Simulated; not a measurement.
```yaml
crystal:
  periodic: [false, false, false]
  atoms:
    - {symbol: C, position_ang: [0.352647, 1.071593, 0.178455]}
    - {symbol: O, position_ang: [0.235441, -0.080788, -0.638582]}
    - {symbol: B, position_ang: [-0.362767, -1.188996, -0.208563]}
    - {symbol: Br, position_ang: [-0.450995, -2.507718, -1.260185]}
    - {symbol: H, position_ang: [-0.149417, 1.902467, -0.319030]}
    - {symbol: H, position_ang: [0.227874, 0.978363, 1.260003]}
    - {symbol: H, position_ang: [1.410912, 1.311091, 0.290415]}
    - {symbol: H, position_ang: [-0.838482, -1.294498, 0.882232]}
basis:
  gaussian: {orbitals: def2-TZVPP}
hamiltonian: {xc: pbe, dispersion: d4}
```

Geometry: moved along internal coordinates away from the minimum.

Work out the structure from the coordinates.

It has 8 atoms: 1 carbon, 4 hydrogen, 1 boron, 1 bromine and 1 oxygen (CH4BBrO). SMILES: `COBBr`. It has no ring. Among its groups: B–H bond. Coordination, clear cases only: 1 O bent; 1 B trigonal planar.

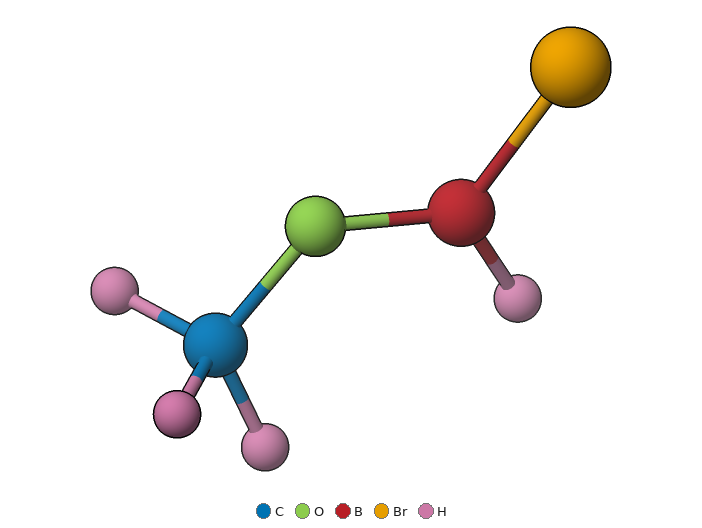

Source: calculation with the program.

Cost: the PBE-D4/def2-TZVPP run behind this (8 atoms in its input) took 2.1 s of wall time on 4 threads (processor not recorded). The program was a development build.
